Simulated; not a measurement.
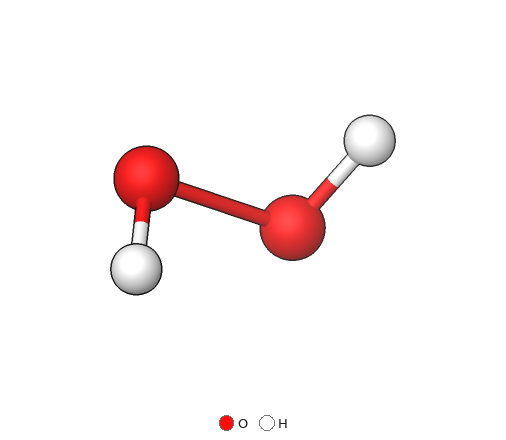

Simulated data, not a measurement (program: the program).

> Which formula does it have?

H2O2, 4 atoms: 2 hydrogen and 2 oxygen.

> What is the point group of this geometry?

C2.

> Count the bonded pairs by element.

2 O–H, 1 O–O. Sticks follow a distance rule.

> How many sets of symmetry-equivalent atoms are there?

2: 2 O, 2 H.

Timing: the PBE0-D4/def2-TZVP relaxation behind this (4 atoms in its input) needed 1.9 s (wall time) on 2 threads of Arm Neoverse V2. The host was shared, so the time is rough. The program was a development build.
